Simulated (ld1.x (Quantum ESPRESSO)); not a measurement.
# How the rcutus of the s waves shapes a PAW potential for Nd, part 2 of 4

One potential is built and tested. Then the rcutus of the s waves is changed, to learn what it costs or gains.

ld1.x (Quantum ESPRESSO) 7.5; first potential PBE, fully relativistic. The steps go on from the part before.

**3. Configuration tests**

Contents of Nd.test.in:

```
 &input
   title='Nd', zed=60., rel=2, dft='PBE', iswitch=2,
   config='[Xe] 4f4 5d0 6s1 6p0', rel_dist='average'
 /
 &test
   file_pseudo='Nd.UPF', nconf=8,
   configts(1)='4f4 5s2 5p6 5d0 6s1 6p0',
   configts(2)='4f4 5s2 5p6 5d0 6s2 6p0',
   configts(3)='4f4 5s2 5p6 5d0 6s0 6p0',
   configts(4)='4f3 5s2 5p6 5d0 6s0 6p0',
   configts(5)='4f5 5s2 5p6 5d0 6s0 6p0',
   configts(6)='4f4 5s1 5p6 5d0 6s2 6p0',
   configts(7)='4f3 5s2 5p6 5d1 6s1 6p0',
   configts(8)='4f4 5s2 5p6 5d0 6s0 6p2'
 /
```

Command:

```
$ ld1.x < Nd.test.in > Nd.test.out
```

Nd.test.out, the pseudopotential blocks, each with the warnings that came before it:

```text
     ---------------------- Testing the pseudopotential ----------------------

     Nd
     dirac relativistic calculation

     atomic number is 60.00   valence charge is 14.00
     dft =SLA  PW   PBX  PBC   lsd =0 sic =0 latt =0  beta=0.20 tr2=1.0E-14
     mesh =1257 r(mesh) = 100.04854 xmin = -7.00 dx = 0.01250

     n l  j  nl             e AE (Ry)       e PS (Ry)    De AE-PS (Ry)
     4 3 2.5 4F   1( 1.71)       -0.57848       -0.57848       -0.00000
     4 3 3.5 4F   1( 2.29)       -0.54870       -0.54870        0.00000
     1 0 0.5 5S   1( 2.00)       -3.40800       -3.40800       -0.00000
     2 1 0.5 5P   1( 2.00)       -2.21587       -2.21587       -0.00000
     2 1 1.5 5P   1( 4.00)       -1.99335       -1.99335        0.00000
     3 2 1.5 5D   1( 0.00)       -0.54662       -0.54661       -0.00000
     3 2 2.5 5D   1( 0.00)       -0.53119       -0.53119        0.00000
     2 0 0.5 6S   1( 1.00)       -0.60238       -0.60238        0.00000
     3 1 0.5 6P   1( 0.00)       -0.39982       -0.39982       -0.00000
     3 1 1.5 6P   1( 0.00)       -0.37868       -0.37868       -0.00000

     eps = 8.0E-15  iter =  5

     Etot =  -19259.332747 Ry,   -9629.666373 Ha, -262036.571105 eV
     Etotps =  -538.508716 Ry,    -269.254358 Ha,   -7326.784330 eV

     Ekin =     223.257242 Ry,     111.628621 Ha,    3037.569529 eV
     Encl =    -411.255628 Ry,    -205.627814 Ha,   -5595.417867 eV
     Ehrt =      95.443897 Ry,      47.721948 Ha,    1298.580373 eV
     Ecxc =    -445.954227 Ry,    -222.977114 Ha,   -6067.516364 eV
     (Ecc =     -73.488043 Ry,     -36.744022 Ha,    -999.855763 eV)

     ---------------------- End of pseudopotential test ----------------------

     ---------------------- Testing the pseudopotential ----------------------

     Nd
     [...]
     n l  j  nl             e AE (Ry)       e PS (Ry)    De AE-PS (Ry)
     4 3 2.5 4F   1( 1.71)       -0.14548       -0.14464       -0.00084
     4 3 3.5 4F   1( 2.29)       -0.11589       -0.11505       -0.00084
     1 0 0.5 5S   1( 2.00)       -2.96981       -2.96990        0.00009
     2 1 0.5 5P   1( 2.00)       -1.77826       -1.77818       -0.00008
     2 1 1.5 5P   1( 4.00)       -1.55634       -1.55634       -0.00000
     3 2 1.5 5D   1( 0.00)       -0.14841       -0.14845        0.00004
     3 2 2.5 5D   1( 0.00)       -0.13613       -0.13618        0.00004
     2 0 0.5 6S   1( 2.00)       -0.25740       -0.25745        0.00005
     3 1 0.5 6P   1( 0.00)       -0.09939       -0.09954        0.00015
     3 1 1.5 6P   1( 0.00)       -0.08696       -0.08707        0.00010

     eps = 6.7E-15  iter = 17

     Etot =  -19259.758999 Ry,   -9629.879499 Ha, -262042.370558 eV
     Etotps =  -538.934991 Ry,    -269.467496 Ha,   -7332.584106 eV
     dEtot_ae =      -0.426252 Ry
     dEtot_ps =      -0.426276 Ry,   Delta E=       0.000024 Ry

     [...]
     ---------------------- End of pseudopotential test ----------------------

     ---------------------- Testing the pseudopotential ----------------------

     Nd
     [...]
     n l  j  nl             e AE (Ry)       e PS (Ry)    De AE-PS (Ry)
     4 3 2.5 4F   1( 1.71)       -1.08738       -1.08688       -0.00050
     4 3 3.5 4F   1( 2.29)       -1.05734       -1.05687       -0.00047
     1 0 0.5 5S   1( 2.00)       -3.92206       -3.92216        0.00010
     2 1 0.5 5P   1( 2.00)       -2.72680       -2.72693        0.00013
     2 1 1.5 5P   1( 4.00)       -2.50234       -2.50246        0.00013
     3 2 1.5 5D   1( 0.00)       -1.00776       -1.00787        0.00011
     3 2 2.5 5D   1( 0.00)       -0.98923       -0.98934        0.00011
     2 0 0.5 6S   1( 0.00)       -0.98410       -0.98417        0.00007
     3 1 0.5 6P   1( 0.00)       -0.73021       -0.73040        0.00019
     3 1 1.5 6P   1( 0.00)       -0.69767       -0.69779        0.00013

     eps = 1.6E-15  iter = 13

     Etot =  -19258.539991 Ry,   -9629.269996 Ha, -262025.785115 eV
     Etotps =  -537.715945 Ry,    -268.857973 Ha,   -7315.998139 eV
     dEtot_ae =       0.792756 Ry
     dEtot_ps =       0.792770 Ry,   Delta E=      -0.000015 Ry

     [...]
     ---------------------- End of pseudopotential test ----------------------

     BEWARE! Errors in PS-KS equations
     Warning: n=1, l=0 expected 0 nodes, found 1
     Warning: n=2, l=0 expected 1 nodes, found 4
     Warning: n=2, l=1 expected 0 nodes, found 1
     ---------------------- Testing the pseudopotential ----------------------

     Nd
     [...]
     n l  j  nl             e AE (Ry)       e PS (Ry)    De AE-PS (Ry)
     4 3 2.5 4F   1( 1.29)       -2.28001       -0.74496       -1.53505  !
     4 3 3.5 4F   1( 1.71)       -2.24599       -0.73418       -1.51181  !
     1 0 0.5 5S   1( 2.00)       -4.95142       -4.95142        0.00000
     2 1 0.5 5P   1( 2.00)       -3.70331       -3.70331        0.00000
     2 1 1.5 5P   1( 4.00)       -3.45463       -3.45463        0.00000
     3 2 1.5 5D   1( 0.00)       -1.78740       -1.78740        0.00000
     3 2 2.5 5D   1( 0.00)       -1.76105       -1.76105        0.00000
     2 0 0.5 6S   1( 0.00)       -1.56724       -1.56724        0.00000
     3 1 0.5 6P   1( 0.00)       -1.24501       -1.24501        0.00000
     3 1 1.5 6P   1( 0.00)       -1.19641       -1.19641        0.00000

     eps = 1.3E-28  iter =  7

     Etot =  -19256.894337 Ry,   -9628.447169 Ha, -262003.394856 eV
     Etotps =  -456.892743 Ry,    -228.446371 Ha,   -6216.342446 eV
     dEtot_ae =       2.438409 Ry
     dEtot_ps =      81.615973 Ry,   Delta E=     -79.177564 Ry

     [...]
     ---------------------- End of pseudopotential test ----------------------

     ---------------------- Testing the pseudopotential ----------------------

     Nd
     [...]
     n l  j  nl             e AE (Ry)       e PS (Ry)    De AE-PS (Ry)
     4 3 2.5 4F   1( 2.14)       -0.23562       -0.23724        0.00162
     4 3 3.5 4F   1( 2.86)       -0.20991       -0.21161        0.00170
     1 0 0.5 5S   1( 2.00)       -3.12715       -3.12757        0.00043
     2 1 0.5 5P   1( 2.00)       -1.96441       -1.96411       -0.00029
     2 1 1.5 5P   1( 4.00)       -1.75493       -1.75405       -0.00089
     3 2 1.5 5D   1( 0.00)       -0.41114       -0.41006       -0.00108
     3 2 2.5 5D   1( 0.00)       -0.39968       -0.39861       -0.00107
     2 0 0.5 6S   1( 0.00)       -0.52087       -0.52068       -0.00018
     3 1 0.5 6P   1( 0.00)       -0.34177       -0.34055       -0.00122
     3 1 1.5 6P   1( 0.00)       -0.32474       -0.32369       -0.00105

     eps = 8.0E-15  iter = 33

     Etot =  -19259.142356 Ry,   -9629.571178 Ha, -262033.980704 eV
     Etotps =  -538.321310 Ry,    -269.160655 Ha,   -7324.234545 eV
     dEtot_ae =       0.190391 Ry
     dEtot_ps =       0.187406 Ry,   Delta E=       0.002985 Ry

     [...]
     ---------------------- End of pseudopotential test ----------------------

     ---------------------- Testing the pseudopotential ----------------------

     Nd
     [...]
     n l  j  nl             e AE (Ry)       e PS (Ry)    De AE-PS (Ry)
     4 3 2.5 4F   1( 1.71)       -0.97115       -0.96606       -0.00508  !
     4 3 3.5 4F   1( 2.29)       -0.93985       -0.93489       -0.00497
     1 0 0.5 5S   1( 1.00)       -3.76687       -3.76394       -0.00293
     2 1 0.5 5P   1( 2.00)       -2.54467       -2.54326       -0.00141
     2 1 1.5 5P   1( 4.00)       -2.30778       -2.30636       -0.00142
     3 2 1.5 5D   1( 0.00)       -0.74767       -0.74698       -0.00069
     3 2 2.5 5D   1( 0.00)       -0.72713       -0.72650       -0.00063
     2 0 0.5 6S   1( 2.00)       -0.71121       -0.71109       -0.00012
     3 1 0.5 6P   1( 0.00)       -0.47536       -0.47468       -0.00068
     3 1 1.5 6P   1( 0.00)       -0.44795       -0.44715       -0.00080

     eps = 6.9E-15  iter = 18

     Etot =  -19256.402596 Ry,   -9628.201298 Ha, -261996.704376 eV
     Etotps =  -535.579832 Ry,    -267.789916 Ha,   -7286.934840 eV
     dEtot_ae =       2.930151 Ry
     dEtot_ps =       2.928883 Ry,   Delta E=       0.001267 Ry

     [...]
     ---------------------- End of pseudopotential test ----------------------
```

3 tests gave no usable energy difference (4f3 5s2 5p6 5d0 6s0 6p0; 4f3 5s2 5p6 5d1 6s1 6p0; 4f4 5s2 5p6 5d0 6s0 6p2); the test run stopped with "negative rho".

Excitation and ionisation energies from 4f4 5s2 5p6 5d0 6s1 6p0, with the error of the potential. The frozen-core shift comes from a second all-electron run, not shown, with the core orbitals held at their reference shape; it is that run's ΔE less the relaxed one.

```tsv
valence configuration	charge	ΔE all-electron (eV)	error AE − PS (meV)	frozen-core shift (meV)
4f4 5s2 5p6 5d0 6s2 6p0	0	-5.799	+0.3	+0.1
4f4 5s2 5p6 5d0 6s0 6p0	+2	10.786	-0.2	+0.1
4f5 5s2 5p6 5d0 6s0 6p0	+1	2.590	+41	n/a
4f4 5s1 5p6 5d0 6s2 6p0	+1	39.867	+17	n/a
```

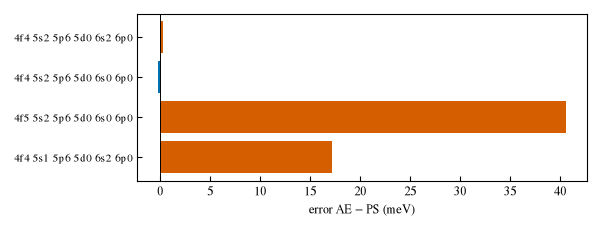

Error of the potential in each test configuration.

**4. Scattering by logarithmic derivatives**

Taken from the files of the generation run. The phase is arctan(r·u′/u) with u = r·R, unwrapped, with energies in Ry. A pole is an energy at which the radial function vanishes at the test radius. The pseudo phase is shifted by a multiple of π to meet the all-electron one at the reference energy. Levels narrower than the energy grid can be missing from the poles. The last column is the largest difference on the grid between −1 and +1 Ry.

| channel | radius (bohr) | reference (Ry) | poles AE | poles PS | window around the reference with phases within 0.05 rad (Ry) | largest difference near zero (rad) |
| --- | --- | --- | --- | --- | --- | --- |
| s | 2.96 | -0.60 | -3.32, 2.49 | -3.32, 1.61, 3.12 | below 1.4 | 0.022 |
| p1/2 | 2.96 | -0.40 | -2.03, 3.54 | -4.86, -2.03, 2.75 | -4.5 to 0.4 | 0.147 |
| p3/2 | 2.96 | -0.38 | -1.75, 3.88 | -1.75, 3.11 | below 0.6 | 0.147 |
| d3/2 | 2.96 | -0.55 | 0.30 | 0.30 | the whole range | 0.000 |
| d5/2 | 2.96 | -0.53 | 0.35 | 0.35 | the whole range | 0.000 |
| f5/2 | 2.96 | -0.58 | -0.52, 3.04 | -0.52, 3.08 | below 4.7 | 0.001 |
| f7/2 | 2.96 | -0.55 | -0.49, 3.06 | -0.49, 3.09 | below 4.7 | 0.001 |

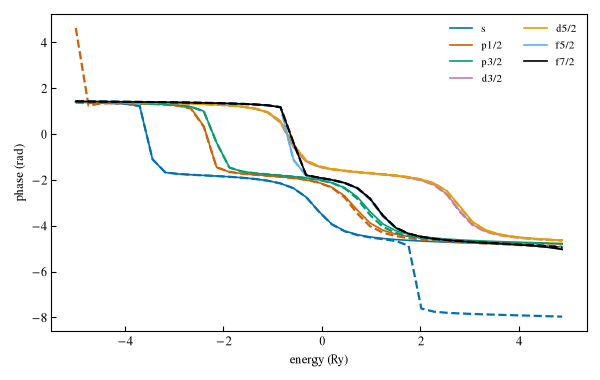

All-electron (solid) and pseudo (dashed) phases against energy.

(Part 2 of 4 ends here.)

Time and hardware: 8 timed runs behind this (1 unconverged or failed) lasted 0.32 to 8 s of wall time each (median 4.3 s), on one thread (processor not recorded).
